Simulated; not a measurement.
# Simulated STM of Ag(110)-(1x2) missing row, part 2 of 3

What would an STM show on Ag(110)-(1x2) missing row at several biases?

Plane-wave DFT, PBEsol, built-in PAW (the session's first sound run).

So far, work function, upper face (eV): step 2 (relaxation) 4.43.

## (3) Band densities for the images

This step: plane-wave DFT, PBEsol, built-in PAW; Tersoff-Hamann images.

In the Tersoff-Hamann model the current follows the density of the states between the Fermi level and the bias, at the tip's place. That density is a faint tail, so the mesh is dense, empty bands are added and converged tightly, and narrow windows give the spectrum.

input.yaml

```yaml
crystal:
  lattice:
    - [8.18, 0.0, 0.0]
    - [0.0, 2.8920667351, 0.0]
    - [0.0, 0.0, 22.7841334701]
  atoms:
    - { symbol: Ag, position: [0.0, 0.0, 0.3730666348] }
    - { symbol: Ag, position: [0.5, 0.0, 0.3730666348] }
    - { symbol: Ag, position: [0.25, 0.5, 0.4365333174] }
    - { symbol: Ag, position: [0.75, 0.5, 0.4365333174] }
    - { symbol: Ag, position: [0.0, 0.0, 0.4966527646] }
    - { symbol: Ag, position: [0.5, 0.0, 0.5015352126] }
    - { symbol: Ag, position: [0.2508052902, 0.5, 0.5606108454] }
    - { symbol: Ag, position: [0.7491947098, 0.5, 0.5606108454] }
    - { symbol: Ag, position: [0.0, 0.0, 0.6173883046] }
kpoints:
  mp_grid: { grid: [8, 20, 1] }
hamiltonian:
  xc: pbesol
scf:
  occupations: { method: fermi_dirac, width: 0.05 }
  convergence: { dr2_threshold: 1.0e-09 }
  n_extra_bands: 20
efield:
  axis: 3
  dipole_correction: true
  ramp_position: 0.97
  ramp_width: 0.06
output:
  band_densities:
    - { e_range: [-0.3, 0] }
    - { e_range: [-1.0, 0] }
    - { e_range: [-2.0, 0] }
    - { e_range: [0, 0.3] }
    - { e_range: [0, 1.0] }
    - { e_range: [0, 2.0] }
    - { e_range: [-2.0, -1.8] }
    - { e_range: [-1.8, -1.6] }
    - { e_range: [-1.6, -1.4] }
    - { e_range: [-1.4, -1.2] }
    - { e_range: [-1.2, -1.0] }
    - { e_range: [-1.0, -0.8] }
    - { e_range: [-0.8, -0.6] }
    - { e_range: [-0.6, -0.4] }
    - { e_range: [-0.4, -0.2] }
    - { e_range: [-0.2, 0.0] }
    - { e_range: [0.0, 0.2] }
    - { e_range: [0.2, 0.4] }
    - { e_range: [0.4, 0.6] }
    - { e_range: [0.6, 0.8] }
    - { e_range: [0.8, 1.0] }
    - { e_range: [1.0, 1.2] }
    - { e_range: [1.2, 1.4] }
    - { e_range: [1.4, 1.6] }
    - { e_range: [1.6, 1.8] }
    - { e_range: [1.8, 2.0] }
  band_residual_tolerance: 0.0001
  dos: { projected: true, e_range: [-5, 4] }
  write_potential: true
  write_density: true
  volumetric_format: npy
```

Command:

```
> dft run input.yaml --threads 4 --pin off --max-ram 6144MiB --backend cpu --events-out ev --progress --plain --runs-dir out
```

Numbers of over 12 decimals in the logs are rounded to 6 here.

Log:

```text
[...]
Crystal: 9 atoms, lattice volume = 539.007 Å³
Basis set: ecut = 420 eV, 10515 PW (Γ)
Bands: 106, of which v1, the nominal top of the filled ones, is band 86 counted from 1 (85 counted from 0)
Symmetry: 4 space group operations
[...]
k-points: 55 of 160
[...]
SCF iter   1: F=—  HF=-67696.642358 eV  |F-HF|=—  |Δ(HF+E_count)|=         —  Δρ=4.54e-3  dr2=1.19e-1  ethr=1.77e-3  p=-0.027 e·Å  D=-9.19e-3 V/Å  ΔV_dip=0.21 eV  dr2_dipole=4.18e-3  V_vac-E_F(+/−)=4.42/4.21 eV  ⟨swp⟩=7.4  Hψ=24521  notcnv=0  defer=334
[...]
SCF iter  10: F=-67696.620125 eV  HF=-67696.620125 eV  |F-HF|=5.82e-11  |Δ(HF+E_count)|=   1.00e-9  Δρ=1.62e-7  dr2=1.49e-10  ethr=1.00e-12  p=-0.019 e·Å  D=-6.27e-3 V/Å  ΔV_dip=0.14 eV  dr2_dipole=2.67e-12  V_vac-E_F(+/−)=4.44/4.29 eV  ⟨swp⟩=21.4  Hψ=27178  notcnv=0
SCF 1 converged in 10 iterations: F = -67696.620125 eV  dr2 = 1.49e-10
[...]
SCF converged after 10 iterations
Free energy (F): -67696.620125 eV
[...]
Internal energy: -67696.593840 eV  (E = F + TS)
E sigma→0 (E₀):  -67696.606983 eV
Entropy (-TS):   -0.026284 eV (-2.920 meV/atom)
Fermi energy:    1.780274 eV
Dipole field:    D = -0.006266 V/Å  (p = -0.018664 e·Å, saw-weighted, corrected)
Work function:   Φ+ = 4.4350 eV   Φ− = 4.2923 eV
[...]
--- Band table (eV; the first three rows and the last of 55) ---
  k-point 0: bands = [... 82 lower, -1.0259, -0.9876, -0.8707, 0.0949, 0.9065, 1.1823, 2.4798, 2.7662, ... 16 higher]
  k-point 1: bands = [... 82 lower, -0.9393, -0.8886, -0.8434, 0.1807, 0.9967, 1.2533, 2.5943, 2.8175, ... 16 higher]
  k-point 2: bands = [... 82 lower, -1.0140, -0.6663, -0.6226, 0.3872, 1.2349, 1.4532, 2.9128, 2.9679, ... 16 higher]
  k-point 54: bands = [... 82 lower, 1.9248, 2.0193, 2.0783, 3.4504, 3.5200, 3.9076, 4.0493, 4.9119, ... 16 higher]
--- Band densities, each state counted as filled ---
  window                                       electrons  max residual (eV)  cut levels
  e_range: [-0.3, 0]                            0.875000             4.2e-6           0
  e_range: [-1, 0]                              2.587500             4.2e-6           0
  e_range: [-2, 0]                              4.737500             4.2e-6           0
  e_range: [0, 0.3]                             0.750000             2.0e-5           0
  e_range: [0, 1]                               2.837500             4.7e-5           0
  e_range: [0, 2]                               6.087500             4.7e-5           0
  e_range: [-2, -1.8]                           0.575000             1.0e-6           0
  e_range: [-1.8, -1.6]                         0.512500             9.4e-7           0
  e_range: [-1.6, -1.4]                         0.225000             9.6e-7           0
  e_range: [-1.4, -1.2]                         0.325000             9.1e-7           0
  e_range: [-1.2, -1]                           0.512500             2.7e-6           0
  e_range: [-1, -0.8]                           0.612500             2.3e-6           0
  e_range: [-0.8, -0.6]                         0.325000             9.2e-7           0
  e_range: [-0.6, -0.4]                         0.487500             2.6e-6           0
  e_range: [-0.4, -0.2]                         0.512500             1.0e-6           0
  e_range: [-0.2, 0]                            0.650000             4.2e-6           0
  e_range: [0, 0.2]                             0.575000             2.0e-5           0
  e_range: [0.2, 0.4]                           0.450000             2.0e-5           0
  e_range: [0.4, 0.6]                           0.737500             4.7e-5           0
  e_range: [0.6, 0.8]                           0.500000             2.9e-5           0
  e_range: [0.8, 1]                             0.575000             4.7e-5           0
  e_range: [1, 1.2]                             0.650000             3.9e-5           0
  e_range: [1.2, 1.4]                           0.700000             2.5e-5           0
  e_range: [1.4, 1.6]                           0.662500             2.1e-5           0
  e_range: [1.6, 1.8]                           0.800000             1.9e-5           0
  e_range: [1.8, 2]                             0.437500             2.3e-5           0
```

Wall time 2.2 min (4 threads of Arm Neoverse V2, shared host); peak memory 3.5 GiB; 8.9 min of CPU time.

The column dr2 measures how far the density is from self-consistency, as an energy; F and HF (Harris–Foulkes) agree once it is small.

Numbers from this step:

| Item | Value |
| --- | --- |
| energy at zero smearing | -67696.6070 eV |
| work function, upper face | 4.435 eV |
| work function, lower face | 4.292 eV |
| dipole along the normal | -0.01866 e·Å |
| decay constant at -0.3 V | 1.170 Å⁻¹ |
| decay constant at -1 V | 1.177 Å⁻¹ |
| decay constant at -2 V | 1.196 Å⁻¹ |
| decay constant at +0.3 V | 1.162 Å⁻¹ |
| decay constant at +1 V | 1.125 Å⁻¹ |
| decay constant at +2 V | 0.9332 Å⁻¹ |
| step between the vacuum levels | 0.1428 eV |

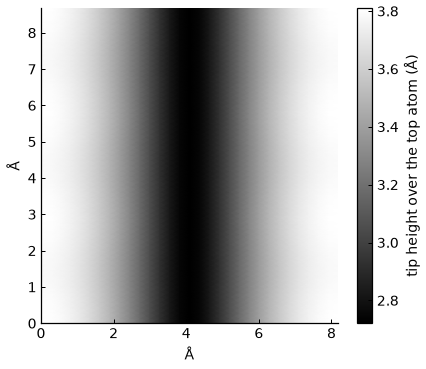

Tip height over the top atom over a1 and a2. Constant current at the density 1.029e-05 e/Å^3, sample bias +0.3 V. The cell is repeated, with its origin at the lower left corner.

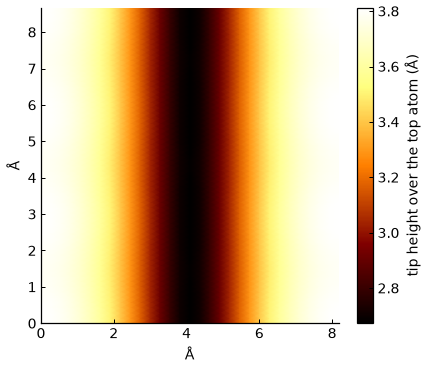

Tip height over the top atom over a1 and a2. Constant current at the density 4.100e-05 e/Å^3, sample bias +1 V. The cell is repeated, with its origin at the lower left corner.

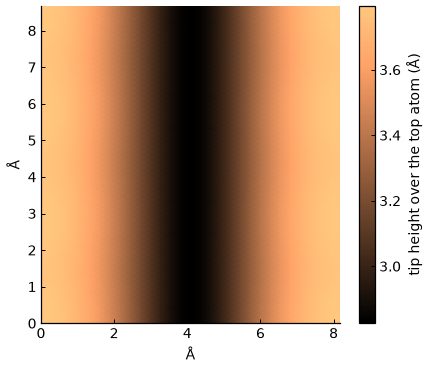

Tip height over the top atom over a1 and a2. Constant current at the density 1.160e-05 e/Å^3, sample bias -0.3 V. The cell is repeated, with its origin at the lower left corner.

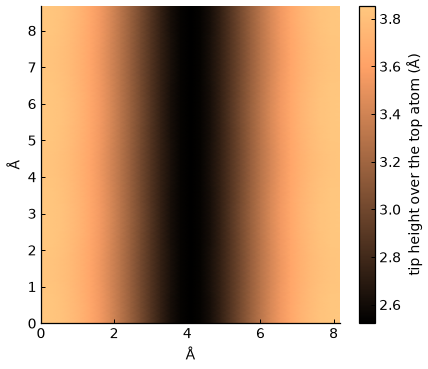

Tip height over the top atom over a1 and a2. Constant current at the density 5.144e-05 e/Å^3, sample bias -2 V. The cell is repeated, with its origin at the lower left corner.

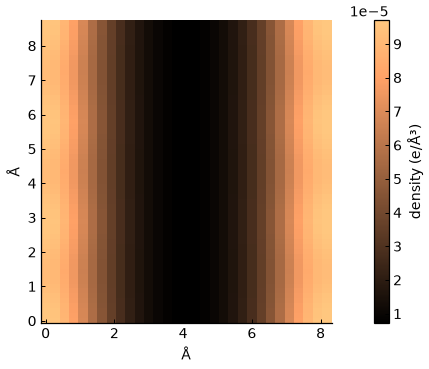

Density over a1 and a2. Constant height 3.5 Å over the top atom, sample bias -1 V. The cell is repeated, with its origin at the lower left corner.

Local density of states 4 A over the top atom against energy, zero at the Fermi level; values in e/(Å³ eV):

| energy (eV) | mean over the cell | over Ag (atom 9) |
| --- | --- | --- |
| -1.90 | 9.4e-7 | 2.1e-6 |
| -1.70 | 2.9e-6 | 7.5e-6 |
| -1.50 | 1.2e-6 | 3.0e-6 |
| -1.30 | 4.2e-6 | 1.1e-5 |
| -1.10 | 5.6e-6 | 1.4e-5 |
| -0.90 | 1.7e-5 | 3.9e-5 |
| -0.70 | 1.2e-5 | 2.8e-5 |
| -0.50 | 1.0e-5 | 2.4e-5 |
| -0.30 | 1.4e-5 | 2.9e-5 |
| -0.10 | 1.2e-5 | 2.0e-5 |
| 0.10 | 1.5e-5 | 2.9e-5 |
| 0.30 | 9.4e-6 | 1.9e-5 |
| 0.50 | 1.3e-5 | 2.5e-5 |
| 0.70 | 1.6e-5 | 3.3e-5 |
| 0.90 | 1.4e-5 | 2.7e-5 |
| 1.10 | 5.5e-5 | 1.2e-4 |
| 1.30 | 1.5e-4 | 3.5e-4 |
| 1.50 | 1.6e-4 | 3.7e-4 |
| 1.70 | 1.0e-4 | 2.1e-4 |
| 1.90 | 7.8e-5 | 1.6e-4 |

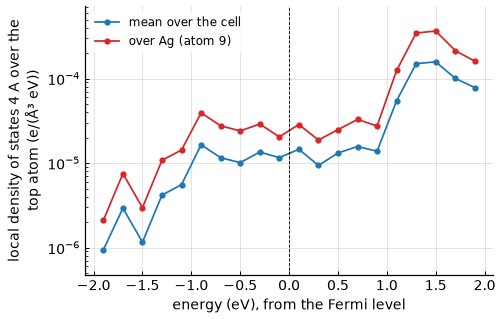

Local density of states 4 A over the top atom, plotted against energy.

States from 0 to 0.3 eV. Planar mean of the window's density against height over the top atom:

```
height over the top atom (Å)  planar mean of the window's density (e/Å³)
                        1.50                                      7.6e-4
                        1.75                                      4.7e-4
                        2.00                                      2.8e-4
                        2.25                                      1.7e-4
                        2.50                                      9.7e-5
                        2.75                                      5.6e-5
                        3.00                                      3.2e-5
                        3.25                                      1.8e-5
                        3.50                                      1.0e-5
                        3.75                                      5.8e-6
                        4.00                                      3.2e-6
                        4.25                                      1.8e-6
                        4.50                                      1.0e-6
                        4.75                                      5.6e-7
                        5.00                                      3.1e-7
                        5.25                                      1.7e-7
                        5.50                                      9.4e-8
                        5.75                                      5.2e-8
                        6.00                                      2.9e-8
                        6.25                                      1.6e-8
                        6.50                                      8.9e-9
                        6.75                                      5.0e-9
                        7.00                                      2.8e-9
```

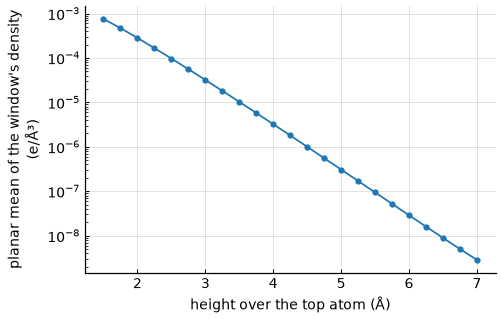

Planar mean of the window's density, plotted against height over the top atom.

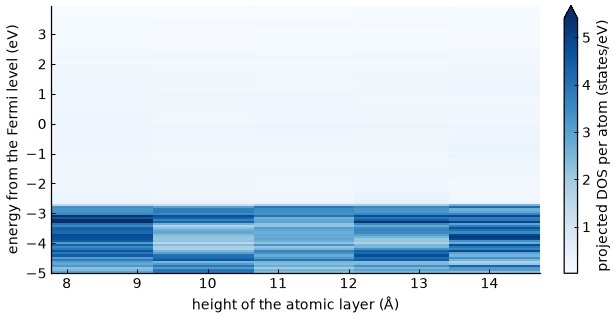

Projected DOS per atom over height of the atomic layer and energy from the Fermi level. Layers: Ag2 Ag2 Ag2 Ag2 Ag from below.

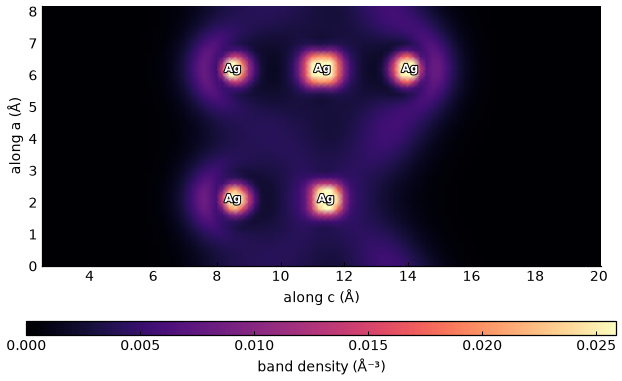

Band density in the ca plane at fractional y = 0.000, with atoms of Ag within 0.2 Å of it. The map starts off the cell's origin, so that atoms lie inside it. The far vacuum is left out of the map.

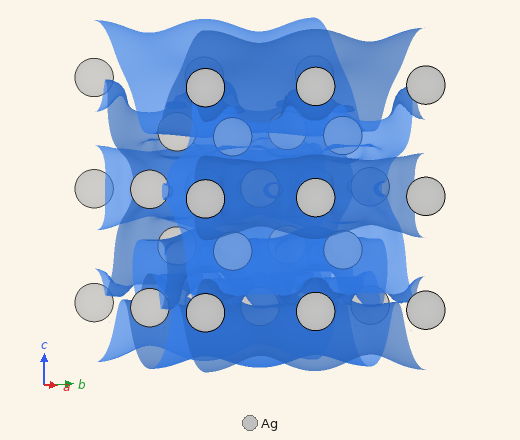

Surface of band density = 0.0036 Å⁻³, which holds about 70 % of the integral of its size. 1×2×1 cells are drawn.

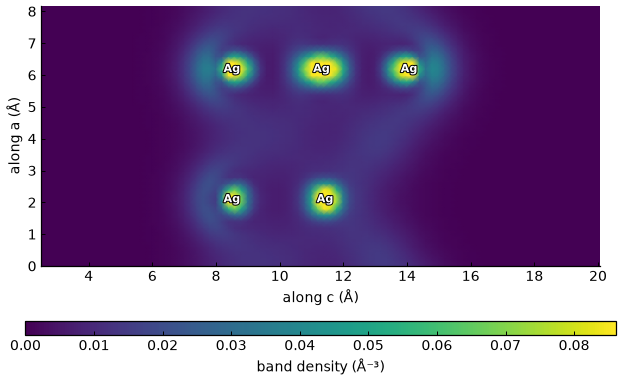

Band density in the ca plane at fractional y = 0.000, with atoms of Ag within 0.2 Å of it. The map starts off the cell's origin, so that atoms lie inside it. The far vacuum is left out of the map.

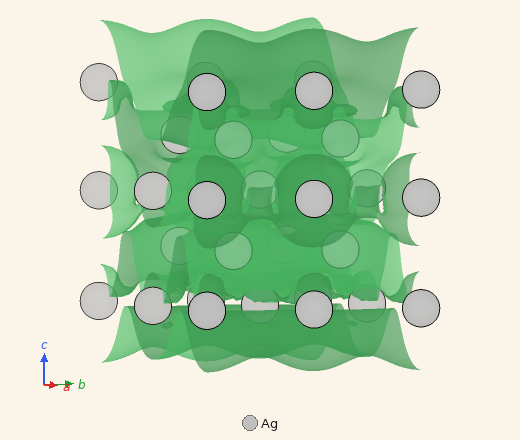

Surface of band density = 0.011 Å⁻³, which holds about 70 % of the integral of its size. 1×2×1 cells are drawn.

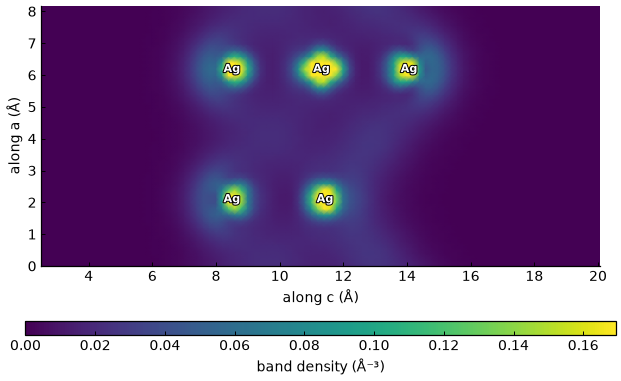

Band density in the ca plane at fractional y = 0.000, with atoms of Ag within 0.2 Å of it. The map starts off the cell's origin, so that atoms lie inside it. The far vacuum is left out of the map.

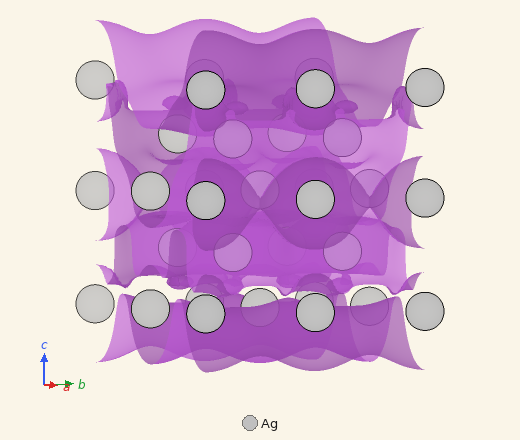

Surface of band density = 0.019 Å⁻³, which holds about 70 % of the integral of its size. 1×2×1 cells are drawn.

By hand: a state at energy E under a flat barrier decays with κ = 0.512 √(barrier in eV) Å⁻¹. For the window at +0.3 V the mean barrier is 4.44 − (+0.15) = 4.29 eV, so κ = 1.06 Å⁻¹ for states at the zone centre; the fit gives 1.16 Å⁻¹. It is larger, as for states with momentum along the surface, which decay faster.

Over the biases and setpoints the corrugation runs from 0.97 to 1.8 Å.

## (4) The same run with other settings

A run with a changed input: it repeats the earlier run that gave the images with kpoints.mp_grid.grid from [8, 20, 1] to [2, 5, 1]; its output block differs too.

input.yaml, the sections that differ from step 3:

```yaml
kpoints:
  mp_grid: { grid: [2, 5, 1] }
output:
  band_densities: [{ e_range: [-1.0, 0] }, { e_range: [0, 1.0] }]
  write_potential: true
  write_density: true
  volumetric_format: npy
# crystal, hamiltonian, scf, efield: as in step 3
```

Log:

```text
[...]
Crystal: 9 atoms, lattice volume = 539.007 Å³
Basis set: ecut = 420 eV, 10515 PW (Γ)
Bands: 106, of which v1, the nominal top of the filled ones, is band 86 counted from 1 (85 counted from 0)
Symmetry: 4 space group operations
[...]
k-points: 6 of 10
[...]
SCF iter   1: F=—  HF=-67696.603337 eV  |F-HF|=—  |Δ(HF+E_count)|=         —  Δρ=5.21e-3  dr2=2.22e-1  ethr=1.77e-3  p=-0.027 e·Å  D=-9.19e-3 V/Å  ΔV_dip=0.21 eV  dr2_dipole=4.64e-4  V_vac-E_F(+/−)=4.45/4.24 eV  ⟨swp⟩=7.3  Hψ=2653  notcnv=0  defer=33
[...]
SCF iter  13: F=-67696.557755 eV  HF=-67696.557755 eV  |F-HF|=7.86e-10  |Δ(HF+E_count)|=   1.99e-9  Δρ=2.99e-7  dr2=8.00e-10  ethr=1.00e-12  p=-0.027 e·Å  D=-9.06e-3 V/Å  ΔV_dip=0.21 eV  dr2_dipole=4.36e-12  V_vac-E_F(+/−)=4.52/4.31 eV  ⟨swp⟩=14.8  Hψ=2704  notcnv=0
SCF 1 converged in 13 iterations: F = -67696.557755 eV  dr2 = 8.00e-10
[...]
SCF converged after 13 iterations
Free energy (F): -67696.557755 eV
[...]
Internal energy: -67696.502940 eV  (E = F + TS)
E sigma→0 (E₀):  -67696.530348 eV
Entropy (-TS):   -0.054815 eV (-6.091 meV/atom)
Fermi energy:    1.744032 eV
Dipole field:    D = -0.009055 V/Å  (p = -0.026974 e·Å, saw-weighted, corrected)
Work function:   Φ+ = 4.5163 eV   Φ− = 4.3100 eV
[...]
--- Band table (eV; the first three rows and the last of 6) ---
  k-point 0: bands = [... 82 lower, -1.0644, -1.0053, -0.8662, 0.0674, 0.8748, 1.1679, 2.4819, 2.7633, ... 16 higher]
  k-point 1: bands = [... 82 lower, -1.0000, -0.1130, -0.0447, 0.9648, 1.9365, 2.0987, 3.5252, 3.9548, ... 16 higher]
  k-point 2: bands = [... 82 lower, 0.8999, 1.7220, 1.7376, 2.9580, 3.8409, 4.1113, 4.1591, 4.9681, ... 16 higher]
  k-point 5: bands = [... 82 lower, 0.1331, 1.6332, 2.1902, 3.7666, 3.9817, 4.0120, 4.5979, 5.4132, ... 16 higher]
--- Band densities, each state counted as filled ---
  window                                       electrons  max residual (eV)  cut levels
  e_range: [-1, 0]                              3.200000             3.5e-6           0
  e_range: [0, 1]                               2.200000             1.0e-4           0
```

Elapsed: 14 s, on 4 threads; peak memory 1.4 GiB.

```csv
quantity,this run,earlier run,difference
"work function, upper face (eV)",4.516,4.435,0.081
"work function, lower face (eV)",4.310,4.292,0.018
dipole along the normal (e·Å),-0.02697,-0.01866,-0.0083
decay constant at -1 V (Å⁻¹),1.199,1.177,0.022
"corrugation at -1 V, setpoint from 3.5 Å (Å)",1.518,1.252,0.27
decay constant at +1 V (Å⁻¹),1.133,1.125,0.0077
"corrugation at +1 V, setpoint from 3.5 Å (Å)",0.4106,1.141,-0.73
```

What moves beyond 0.01 in its unit (for the dipole 0.5 % and 5e-5 e·Å, for corrugations under 0.1 Å a tenth of their size): dipole along the normal (-0.00831 e·Å), corrugation at +1 V, setpoint from 3.5 Å (-0.731 Å), corrugation at -1 V, setpoint from 3.5 Å (+0.266 Å), work function, upper face (+0.0813 eV) and decay constant at -1 V (+0.0217 Å⁻¹), among others.

The change shows in the results, which are not taken further.

(Part 2 of 3 ends here.)

[Logs are printed without paths, hosts, clocks, repeated set-up lines and the standing remarks that a program may print on its own settings, such as how far it seeks lower states.]

[Hosts, paths, dates, database ids (printed as entryN), source tags and the programs' standing remarks are cut or masked in the printed files.]
